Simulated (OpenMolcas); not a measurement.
Excited-state calculation of VH₄O₄ (charge −2) (part 1 of 4)

System: VH₄O₄, charge −2, multiplicity 4.
Method: MC-PDFT (trevPBE)/ANO-RCC-VDZP, DKH2 (OpenMolcas 26.06).

The geometry comes from this level: GFN2-xTB.

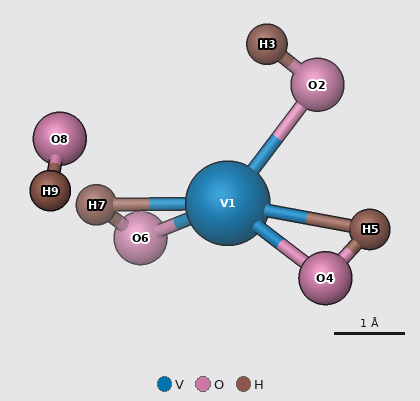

Fig. 1: The structure as given in the input (ball-and-stick view, seen at a tilt; atoms are numbered from 1 in the order of the input). Sticks mark near contacts. Bond lengths as drawn: H–O 0.96 to 0.99 Å, H–V 1.99 to 2.22 Å and O–V 1.80 to 2.14 Å.

## The input
```
* H4O4V MC-PDFT

&GATEWAY
 Coord
 9
 angstrom
 V        0.275050       0.458160      -0.150710
 O        0.439250       0.621660       1.976530
 H       -0.280440      -0.010930       2.112140
 O        2.284970       0.350320      -0.291640
 H        2.347230       0.637620       0.627470
 O       -0.952600       1.124870      -1.293360
 H       -1.413040       0.259670      -1.181580
 O       -1.611490      -1.492790      -0.560850
 H       -1.088950      -1.948580      -1.237990
 Basis=ANO-RCC-VDZP
 Group=NoSym
 RICD

&SEWARD

&RASSCF
 FileOrb=$CurrDir/step2.RasOrb
 Spin=4
 Nactel=3 0 0
 Inactive=29
 Ras2=5
 CIRoot=5 5 1
 OrbListing=Nothing

&MCPDFT
 KSDFT=T:revPBE
```

Command:
```bash
export MOLCAS_MEM=1860
pymolcas step6.input > step6.log
```

## Log
```
--- Start Module: gateway ---

                                              &GATEWAY

                       available to each process: 1.9 GB of memory, 1 thread

++    Symmetry information:
      ---------------------

                    Character Table for C1

                             E
                    a        1  x, y, xy, Rz, z, xz, Ry, yz, Rx, I
--

++    Basis set information:
      ----------------------

      Basis set label: V.ANO-RCC...5S4P2D1F.

      Electronic valence basis set:
      ------------------
      Associated Effective Charge  23.000000 au
      Associated Actual Charge     23.000000 au
      Nuclear Model: Point charge

      Shell  nPrim  nBasis  Cartesian Spherical Contaminant
         s      21       5        X
         p      15       4        X
         d      10       2                 X
         f       6       1                 X

      Basis set label: O.ANO-RCC...3S2P1D.

      Electronic valence basis set:
      ------------------
      Associated Effective Charge   8.000000 au
      Associated Actual Charge      8.000000 au
      Nuclear Model: Point charge

      Shell  nPrim  nBasis  Cartesian Spherical Contaminant
         s      14       3        X
         p       9       2        X
         d       4       1                 X

      Basis set label: H.ANO-RCC...2S1P.

      Electronic valence basis set:
      ------------------
      Associated Effective Charge   1.000000 au
      Associated Actual Charge      1.000000 au
      Nuclear Model: Point charge

      Shell  nPrim  nBasis  Cartesian Spherical Contaminant
         s       8       2        X
         p       4       1        X

      Basis set label: O.ANO-RCC...3S2P1D.

      Electronic valence basis set:
      ------------------
      Associated Effective Charge   8.000000 au
      Associated Actual Charge      8.000000 au
      Nuclear Model: Point charge

      Shell  nPrim  nBasis  Cartesian Spherical Contaminant
         s      14       3        X
         p       9       2        X
         d       4       1                 X

      Basis set label: H.ANO-RCC...2S1P.

      Electronic valence basis set:
      ------------------
      Associated Effective Charge   1.000000 au
      Associated Actual Charge      1.000000 au
      Nuclear Model: Point charge

      Shell  nPrim  nBasis  Cartesian Spherical Contaminant
         s       8       2        X
         p       4       1        X

      Basis set label: O.ANO-RCC...3S2P1D.

      Electronic valence basis set:
      ------------------
      Associated Effective Charge   8.000000 au
      Associated Actual Charge      8.000000 au
      Nuclear Model: Point charge

      Shell  nPrim  nBasis  Cartesian Spherical Contaminant
         s      14       3        X
         p       9       2        X
         d       4       1                 X

      Basis set label: H.ANO-RCC...2S1P.

      Electronic valence basis set:
      ------------------
      Associated Effective Charge   1.000000 au
      Associated Actual Charge      1.000000 au
      Nuclear Model: Point charge

      Shell  nPrim  nBasis  Cartesian Spherical Contaminant
         s       8       2        X
         p       4       1        X

      Basis set label: O.ANO-RCC...3S2P1D.

      Electronic valence basis set:
      ------------------
      Associated Effective Charge   8.000000 au
      Associated Actual Charge      8.000000 au
      Nuclear Model: Point charge

      Shell  nPrim  nBasis  Cartesian Spherical Contaminant
         s      14       3        X
         p       9       2        X
         d       4       1                 X

      Basis set label: H.ANO-RCC...2S1P.

      Electronic valence basis set:
      ------------------
      Associated Effective Charge   1.000000 au
      Associated Actual Charge      1.000000 au
      Nuclear Model: Point charge

      Shell  nPrim  nBasis  Cartesian Spherical Contaminant
         s       8       2        X
         p       4       1        X
--

++    Molecular structure info:
      -------------------------

                    ************************************************
                    **** Cartesian Coordinates / bohr, angstrom ****
                    ************************************************

     Center  Label                x              y              z                     x              y              z
        1      V1               0.519769       0.865797      -0.284801              0.275050       0.458160      -0.150710
        2      O2               0.830062       1.174767       3.735100              0.439250       0.621660       1.976530
        3      H3              -0.529955      -0.020655       3.991366             -0.280440      -0.010930       2.112140
        4      O4               4.317968       0.662009      -0.551120              2.284970       0.350320      -0.291640
        5      H5               4.435622       1.204927       1.185746              2.347230       0.637620       0.627470
        6      O6              -1.800153       2.125696      -2.444096             -0.952600       1.124870      -1.293360
        7      H7              -2.670259       0.490705      -2.232863             -1.413040       0.259670      -1.181580
        8      O8              -3.045275      -2.820964      -1.059853             -1.611490      -1.492790      -0.560850
        9      H9              -2.057817      -3.682283      -2.339462             -1.088950      -1.948580      -1.237990

                    ***************************************
                    *    InterNuclear Distances / bohr    *
                    ***************************************

               1 V1            2 O2            3 H3            4 O4            5 H5            6 O6
    1 V1       0.000000
    2 O2       4.043680        0.000000
    3 H3       4.491472        1.828757        0.000000
    4 O4       3.812973        5.549783        6.678515        0.000000
    5 H5       4.196596        4.415900        5.833567        1.823542        0.000000
    6 O6       3.410563        6.782682        6.901840        6.569409        7.273820        0.000000
    7 H7       3.756583        6.952465        6.601773        7.189778        7.917736        1.864108
    8 O8       5.186757        7.346814        6.299475        8.161326        8.787169        5.285443
    9 H9       5.616993        8.296450        7.471363        7.919701        8.858706        5.814633

               7 H7            8 O8            9 H9
    7 H7       0.000000
    8 O8       3.533234        0.000000
    9 H9       4.219037        1.831486        0.000000

                    *******************************************
                    *    InterNuclear Distances / angstrom    *
                    *******************************************

               1 V1            2 O2            3 H3            4 O4            5 H5            6 O6
    1 V1       0.000000
    2 O2       2.139823        0.000000
    3 H3       2.376785        0.967736        0.000000
    4 O4       2.017739        2.936818        3.534118        0.000000
    5 H5       2.220743        2.336794        3.086991        0.964977        0.000000
    6 O6       1.804792        3.589240        3.652297        3.476382        3.849140        0.000000
    7 H7       1.987898        3.679086        3.493508        3.804667        4.189885        0.986444
    8 O8       2.744714        3.887767        3.333538        4.318788        4.649969        2.796936
    9 H9       2.972385        4.390292        3.953675        4.190925        4.687825        3.076971

               7 H7            8 O8            9 H9
    7 H7       0.000000
    8 O8       1.869707        0.000000
    9 H9       2.232618        0.969181        0.000000
--

            Nuclear Potential Energy            297.05574077 au

--- Stop Module: gateway /rc=_RC_ALL_IS_WELL_ ---
--- Module gateway spent 3 seconds ---

--- Start Module: seward ---

                                              &SEWARD

                       available to each process: 1.9 GB of memory, 1 thread

               SEWARD will generate:
                  Multipole Moment integrals up to order  2
                  Kinetic Energy integrals
                  Nuclear Attraction integrals (point charge)
                  One-Electron Hamiltonian integrals
                  Velocity integrals
                  Relativistic Douglas-Kroll-Hess integrals:
                    - Parametrization         : EXP
                    - DKH order of Hamiltonian: 2
                    - DKH order of Properties : 0
                         - multipole moment operators
                         - electric potential operators
                         - contact operators
                  Orbital angular momentum around (  0.2563   0.5073  -0.1599 )
                  Velocity quadrupole around (  0.2563   0.5073  -0.1599 )
                  Atomic mean-field integrals
                  RI decomposed two-electron repulsion integrals stored Cholesky style
                   - acCD auxiliary basis
                   - CD Threshold:   1.00E-04

                   Integrals are discarded if absolute value <: 1.00E-14
                   Integral cutoff threshold is set to       <: 1.00E-16

            Nuclear Potential Energy            297.05574077 au

      Basis set specifications :
      Symmetry species         a
      Basis functions          110

--- Stop Module: seward /rc=_RC_ALL_IS_WELL_ ---
--- Module seward spent 5 seconds ---

--- Start Module: rasscf ---

                                              &RASSCF

                       available to each process: 1.9 GB of memory, 1 thread

      Header of the ONEINT file:
      --------------------------

      OrdInt status: non-squared

      Cartesian coordinates in angstrom:
      -----------------------------------------------------
      No.  Label        X            Y            Z
      -----------------------------------------------------
       1   V1         0.27505000   0.45816000  -0.15071000
       2   O2         0.43925000   0.62166000   1.97653000
       3   H3        -0.28044000  -0.01093000   2.11214000
       4   O4         2.28497000   0.35032000  -0.29164000
       5   H5         2.34723000   0.63762000   0.62747000
       6   O6        -0.95260000   1.12487000  -1.29336000
       7   H7        -1.41304000   0.25967000  -1.18158000
       8   O8        -1.61149000  -1.49279000  -0.56085000
       9   H9        -1.08895000  -1.94858000  -1.23799000
      -----------------------------------------------------
      Nuclear repulsion energy =  297.05574077

++    Wave function specifications:
      -----------------------------

      Number of closed shell electrons          58
      Number of electrons in active shells       3
      Max number of holes in RAS1 space          0
      Max nr of electrons in RAS3 space          0
      Number of inactive orbitals               29
      Number of active orbitals                  5
      Number of secondary orbitals              76
      Spin quantum number                      1.5
      State symmetry                             1
--

++    Orbital specifications:
      -----------------------

      Symmetry species                           1
                                                 a
      Frozen orbitals                            0
      Inactive orbitals                         29
      Active orbitals                            5
      RAS1 orbitals                              0
      RAS2 orbitals                              5
      RAS3 orbitals                              0
      Secondary orbitals                        76
      Deleted orbitals                           0
      Number of basis functions                110
--

++    CI expansion specifications:
      ----------------------------

      Number of CSFs                            10
      Number of determinants                    10
      Number of root(s) required                 5
      Root chosen for geometry opt.              5
      CI roots used                              1     2     3     4     5
      weights                                0.200 0.200 0.200 0.200 0.200
      highest root included in the CI            5
      max. size of the explicit Hamiltonian     10
--

++    Optimization specifications:
      ----------------------------

      RASSCF algorithm: LK RI/DF
      Maximum number of macro iterations       200
      Maximum number of SX iterations          100
      Threshold for RASSCF energy            1.000E-08
      Threshold for max MO rotation          1.000E-01
      Threshold for max BLB element          1.000E-04
      Level shift parameter                  5.000E-01
      Make Quasi-Newton update
--

      The MO-coefficients are taken from the file:
      step2.RasOrb
      Title: RASSCF average (pseudo-natural) orbitals

      Total molecular charge   -2.00

      ************************************************************************************************************************
      *                                            Wave function control section                                             *
      ************************************************************************************************************************

                                         RASSCF iterations: Energy and convergence statistics
                                         ----------------------------------------------------

          iter iter root      energy       change     param      element    value   shift minimum  type update hh:mm:ss
 Nr of preliminary CI iterations:   1
      Total energies have been shifted. Add                -1000.00 au
        1   1    3    0  -250.20173996    0.00E+00  -2.43E-06   28  35 1  3.35E-06   0.70   0.00    SX    NO    0:00:00
        2   1    3    0  -250.20173996   -1.85E-10  -1.97E-06   28  35 1  2.68E-06   0.70   0.00    SX    NO    0:00:00
        3   1    3    0  -250.20173996   -7.19E-11  -1.55E-06   28  35 1  2.16E-06   0.70   0.00    SX    NO    0:00:00
        4   1    2    0  -250.20173996   -2.43E-11  -1.25E-06   28  35 1  1.74E-06   0.70   0.00    SX    NO    0:00:00
      Convergence after  4 iterations
        5   1    2    0  -250.20173996   -2.41E-11  -1.25E-06   28  35 1  1.40E-06   0.70   0.00    SX    NO    0:00:00

      ************************************************************************************************************************
                                                      Wave function printout:
                       occupation of active orbitals, and spin coupling of open shells (u,d: Spin up or down)
      ************************************************************************************************************************

      Note: transformation to natural orbitals
      has been made, which may change the order of the CSFs.

      printout of CI-coefficients larger than  0.05 for root  1
      energy=   -1250.224385
      conf/sym  11111     Coeff  Weight
             1  uuu00  -0.95577 0.91351
             2  uu0u0   0.15674 0.02457
             3  uu00u  -0.06740 0.00454
             6  u00uu   0.05995 0.00359
             7  0uuu0   0.07045 0.00496
             8  0uu0u   0.14651 0.02147
             9  0u0uu  -0.12333 0.01521
            10  00uuu   0.09441 0.00891

      printout of CI-coefficients larger than  0.05 for root  2
      energy=   -1250.203515
      conf/sym  11111     Coeff  Weight
             2  uu0u0  -0.14472 0.02094
             3  uu00u   0.16860 0.02843
             4  u0uu0   0.58878 0.34666
             5  u0u0u   0.10219 0.01044
             6  u00uu  -0.07695 0.00592
             7  0uuu0   0.75242 0.56614
             8  0uu0u   0.13046 0.01702

      printout of CI-coefficients larger than  0.05 for root  3
      energy=   -1250.201241
      conf/sym  11111     Coeff  Weight
             1  uuu00  -0.08209 0.00674
             2  uu0u0  -0.29375 0.08629
             3  uu00u   0.35708 0.12751
             4  u0uu0  -0.71788 0.51535
             5  u0u0u   0.32735 0.10716
             7  0uuu0   0.38861 0.15102
             9  0u0uu  -0.06763 0.00457

      printout of CI-coefficients larger than  0.05 for root  4
      energy=   -1250.192460
      conf/sym  11111     Coeff  Weight
             1  uuu00   0.20197 0.04079
             2  uu0u0   0.78312 0.61328
             4  u0uu0  -0.24385 0.05946
             5  u0u0u  -0.07640 0.00584
             6  u00uu  -0.08700 0.00757
             7  0uuu0   0.24878 0.06189
             8  0uu0u   0.45872 0.21042
```

Time and hardware: the OpenMolcas run behind this (9 atoms in its input) took 26 s on one thread of Arm Neoverse V1. The host was shared, so the time is rough.
